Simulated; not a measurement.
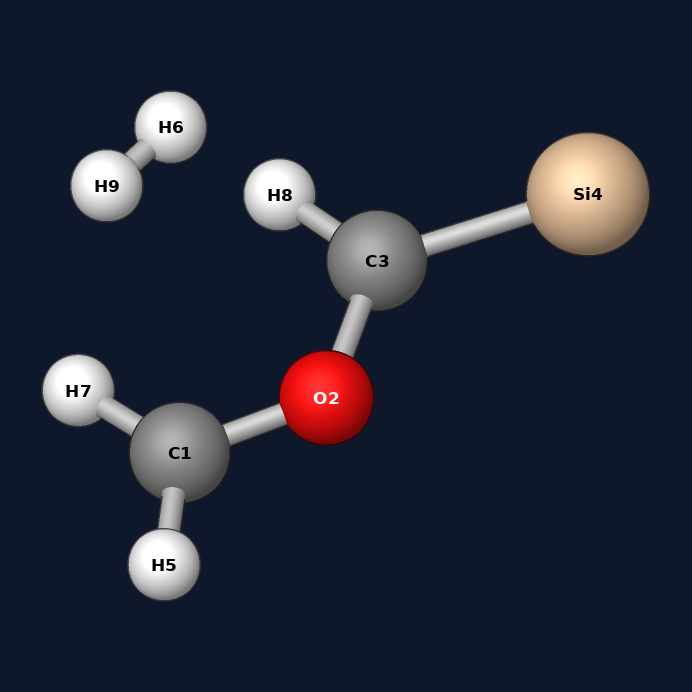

The questions are on Mulliken charges. Charge +1, singlet. Computed geometry: PBE-D4/def2-SVP optimisation. No frequency run is at hand to confirm it as a minimum. Properties computed with RKS PBE-D4/def2-SVP.

> Which atom carries the highest charge (most positive or least negative)?

Si4 (0.64 e).

> And the lowest?

C3 (−0.16 e).

List the Mulliken charges.

| atom | value (e) |
| --- | --- |
| C1 | 0.14 |
| O2 | −0.06 |
| C3 | −0.16 |
| Si4 | 0.64 |
| H5 | 0.16 |
| H6 | 0.00 |
| H7 | 0.14 |
| H8 | 0.12 |
| H9 | 0.02 |

Mulliken values depend strongly on the basis set and can even reverse the polarity of a bond.

Run time: the run behind this (9 atoms in its input) took 32 s on 2 threads of Arm Neoverse V2. The host was shared with other jobs. The program was a development build.
